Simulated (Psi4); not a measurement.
## Single-point calculation of BCl

- system: BCl
- method: MP2-F12/def2-SVP, RHF (Psi4 1.11)

The geometry comes from this level: GFN2-xTB.

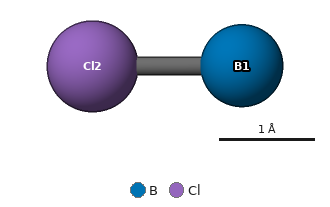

*The structure (ball-and-stick view, seen on its broad side; atoms are numbered from 1 in the order of the input).*

Bond lengths as drawn: B–Cl 1.58 Å.

**Input file (calc.inp)**
```
memory 1.6 GB

molecule system {
  0 1
  B      0.000000     0.000000     0.000000
  Cl     0.000000     0.000000     1.578530
  symmetry c1
}

set {
  puream true
  scf_type df
  num_frozen_docc 6
  dft_radial_points 35
  dft_spherical_points 110
}

energy('mp2-f12/def2-SVP')
```

Launched with:
```bash
psi4 -i calc.inp -o calc.out -n 1
```

**What the program printed**
```
Psi4 1.11 release

   => Loading Basis Set <=

    Name: DEF2-SVP
    Role: ORBITAL
    Keyword: BASIS

         ---------------------------------------------------------
                                   SCF
                              RHF Reference
                        1 Threads,   1525 MiB Core
         ---------------------------------------------------------

  ==> Geometry <==

    Molecular point group: c1
    Full point group: C_inf_v

    Geometry (in Angstrom), charge = 0, multiplicity = 1:

       Center              X                  Y                   Z               Mass
    ------------   -----------------  -----------------  -----------------  -----------------
         B            0.000000000000     0.000000000000    -1.200556641997    11.009305360000
         CL           0.000000000000     0.000000000000     0.377973358003    34.968852682000

  Running in c1 symmetry.

  Rotational constants: A = ************  B =      0.80798  C =      0.80798 [cm^-1]
  Rotational constants: A = ************  B =  24222.65740  C =  24222.65740 [MHz]
  Nuclear repulsion =   28.494905327709958

  Charge       = 0
  Multiplicity = 1
  Electrons    = 22
  Nalpha       = 11
  Nbeta        = 11

  ==> Algorithm <==

  SCF Algorithm Type is DF.
  DIIS enabled.
  MOM disabled.
  Fractional occupation disabled.
  Guess Type is SAD.
  Energy threshold   = 1.00e-08
  Density threshold  = 1.00e-08
  Integral threshold = 1.00e-12

  ==> Primary Basis <==

  Basis Set: DEF2-SVP
    Blend: DEF2-SVP
    Number of shells: 14
    Number of basis functions: 32
    Number of Cartesian functions: 34
    Spherical Harmonics?: true
    Max angular momentum: 2

   => Loading Basis Set <=

    Name: (DEF2-SVP AUX)
    Role: RIFIT
    Keyword: DF_BASIS_F12

  ==> Integral Setup <==

  DFHelper Memory: AOs need 0.001 GiB; user supplied 1.118 GiB.
  SCF_SUBTYPE=INCORE selected. In-core MEM_DF algorithm will be used.
  Using in-core AOs.

  ==> MemDFJK: Density-Fitted J/K Matrices <==

    J tasked:                   Yes
    K tasked:                   Yes
    wK tasked:                   No
    Memory [MiB]:              1144
    Algorithm:                 Core
    Schwarz Cutoff:           1E-12
    Mask sparsity (%):       0.0000
    Fitting Condition:        1E-10

   => Auxiliary Basis Set <=

  Basis Set: (DEF2-SVP AUX)
    Blend: DEF2-SVP-RI
    Number of shells: 36
    Number of basis functions: 110
    Number of Cartesian functions: 128
    Spherical Harmonics?: true
    Max angular momentum: 3

  Minimum eigenvalue in the overlap matrix is 2.1325101696E-02.
  Reciprocal condition number of the overlap matrix is 6.4302827287E-03.
    Using symmetric orthogonalization.

  ==> Pre-Iterations <==

  SCF Guess: Superposition of Atomic Densities via on-the-fly atomic UHF (no occupation information).

   -------------------------
    Irrep   Nso     Nmo
   -------------------------
     A         32      32
   -------------------------
    Total      32      32
   -------------------------

  ==> Iterations <==

                           Total Energy        Delta E     RMS |[F,P]|

   @DF-RHF iter SAD:  -483.39319935383605   -4.83393e+02   0.00000e+00
   @DF-RHF iter   1:  -483.65783964167713   -2.64640e-01   2.78526e-03 ADIIS/DIIS
   @DF-RHF iter   2:  -483.66596120265507   -8.12156e-03   9.51112e-04 ADIIS/DIIS
   @DF-RHF iter   3:  -483.66675328650115   -7.92084e-04   3.30025e-04 ADIIS/DIIS
   @DF-RHF iter   4:  -483.66688699426078   -1.33708e-04   1.12063e-04 ADIIS/DIIS
   @DF-RHF iter   5:  -483.66690667183155   -1.96776e-05   2.17364e-05 DIIS
   @DF-RHF iter   6:  -483.66690740311759   -7.31286e-07   5.80898e-06 DIIS
   @DF-RHF iter   7:  -483.66690745327719   -5.01596e-08   1.12255e-06 DIIS
   @DF-RHF iter   8:  -483.66690745538034   -2.10315e-09   1.33175e-07 DIIS
   @DF-RHF iter   9:  -483.66690745540075   -2.04068e-11   1.35666e-08 DIIS
   @DF-RHF iter  10:  -483.66690745540109   -3.41061e-13   1.73685e-09 DIIS
  Energy and wave function converged.

  ==> Post-Iterations <==

    Orbital Energies [Eh]
    ---------------------

    Doubly Occupied:

       1A   -105.012070     2A    -10.637404     3A     -8.016001
       4A     -8.012882     5A     -8.012882     6A     -7.695859
       7A     -1.206331     8A     -0.694117     9A     -0.550408
      10A     -0.550408    11A     -0.358099

    Virtual:

      12A      0.089956    13A      0.089956    14A      0.239299
      15A      0.354030    16A      0.458856    17A      0.458856
      18A      0.478339    19A      0.789139    20A      0.885959
      21A      0.885959    22A      0.927395    23A      0.927395
      24A      1.018134    25A      1.137820    26A      1.137820
      27A      1.300249    28A      1.300249    29A      1.562126
      30A      1.640126    31A      1.640126    32A      1.987703

    Final Occupation by Irrep:
              A
    DOCC [    11 ]
    NA   [    11 ]
    NB   [    11 ]

  @DF-RHF Final Energy:  -483.66690745540109

   => Energetics <=

    Nuclear Repulsion Energy =             28.4949053277099580
    One-Electron Energy =                -722.8307044975522331
    Two-Electron Energy =                 210.6688917144411732
    Total Energy =                       -483.6669074554010876

Computation Completed

Properties will be evaluated at   0.000000,   0.000000,   0.000000 [a0]

Properties computed using the SCF density matrix

 Multipole Moments:

 ------------------------------------------------------------------------------------
     Multipole            Electronic (a.u.)      Nuclear  (a.u.)        Total (a.u.)
 ------------------------------------------------------------------------------------

 L = 1.  Multiply by 2.5417464519 to convert [e a0] to [Debye]
 Dipole X            :         -0.0000000            0.0000000           -0.0000000
 Dipole Y            :         -0.0000000            0.0000000           -0.0000000
 Dipole Z            :          0.1949525            0.7989079            0.9938605
 Magnitude           :                                                    0.9938605

 ------------------------------------------------------------------------------------

	total time  =          1 seconds =       0.02 minutes

  //>>>>>>>>>>>>>>>>>>>>>>>>>>>>>>>>>>>//
  //               DFMP2               //
  //<<<<<<<<<<<<<<<<<<<<<<<<<<<<<<<<<<<//

   => Loading Basis Set <=

    Name: (DEF2-SVP AUX)
    Role: RIFIT
    Keyword: DF_BASIS_F12

	 --------------------------------------------------------
	                          DF-MP2
	      2nd-Order Density-Fitted Moller-Plesset Theory
	              RMP2 Wavefunction,   1 Threads

	 --------------------------------------------------------

   => Auxiliary Basis Set <=

  Basis Set: (DEF2-SVP AUX)
    Blend: DEF2-SVP-RI
    Number of shells: 36
    Number of basis functions: 110
    Number of Cartesian functions: 128
    Spherical Harmonics?: true
    Max angular momentum: 3

	 --------------------------------------------------------
	                 NBF =    32, NAUX =   110
	 --------------------------------------------------------
	   CLASS    FOCC     OCC    AOCC    AVIR     VIR    FVIR
	   PAIRS       6      11       5      21      21       0
	 --------------------------------------------------------

	-----------------------------------------------------------
	 ==================> DF-MP2 Energies <====================
	-----------------------------------------------------------
	 Reference Energy          =    -483.6669074554010876 [Eh]
	 Singles Energy            =      -0.0000000000000000 [Eh]
	 Same-Spin Energy          =      -0.0491126224074033 [Eh]
	 Opposite-Spin Energy      =      -0.1476923000455935 [Eh]
	 Correlation Energy        =      -0.1968049224529968 [Eh]
	 Total Energy              =    -483.8637123778540854 [Eh]
	-----------------------------------------------------------
	 ================> DF-SCS-MP2 Energies <==================
	-----------------------------------------------------------
	 SCS Same-Spin Scale       =       0.3333333333333333 [-]
	 SCS Opposite-Spin Scale   =       1.2000000000000000 [-]
	 SCS Same-Spin Energy      =      -0.0163708741358011 [Eh]
	 SCS Opposite-Spin Energy  =      -0.1772307600547122 [Eh]
	 SCS Correlation Energy    =      -0.1936016341905133 [Eh]
	 SCS Total Energy          =    -483.8605090895915737 [Eh]
	-----------------------------------------------------------

	total time  =          0 seconds =       0.00 minutes

  //>>>>>>>>>>>>>>>>>>>>>>>>>>>>>>>>>>>//
  //              MP2-F12              //
  //<<<<<<<<<<<<<<<<<<<<<<<<<<<<<<<<<<<//

psi4.driver.p4util.exceptions.ValidationError:   No CABS_BASIS given!

Printing out the relevant lines from the Psithon --> Python processed input file:
    core.set_global_option("PUREAM", "true")
    core.set_global_option("SCF_TYPE", "df")
    core.set_global_option("NUM_FROZEN_DOCC", 6)
    core.set_global_option("DFT_RADIAL_POINTS", 35)
    core.set_global_option("DFT_SPHERICAL_POINTS", 110)
--> energy('mp2-f12/def2-SVP')

!--------------------------------!
!                                !
!    No CABS_BASIS given!        !
!                                !
!--------------------------------!

    Psi4 run time: 0:00:00.97
```

**What the run reported**

| quantity | value |
| --- | --- |
| outcome | refused by the program |
| hardware | 1 thread of Intel Xeon (Sapphire Rapids), 64 GiB of memory available, shared host |

The program refused the input: “No CABS_BASIS given!”

Time and hardware: the Psi4 run behind this (2 atoms in its input) lasted 2.8 s of wall time on one thread of Intel Xeon Platinum 8488C (Sapphire Rapids). The machine was shared with other jobs, which can slow a run.
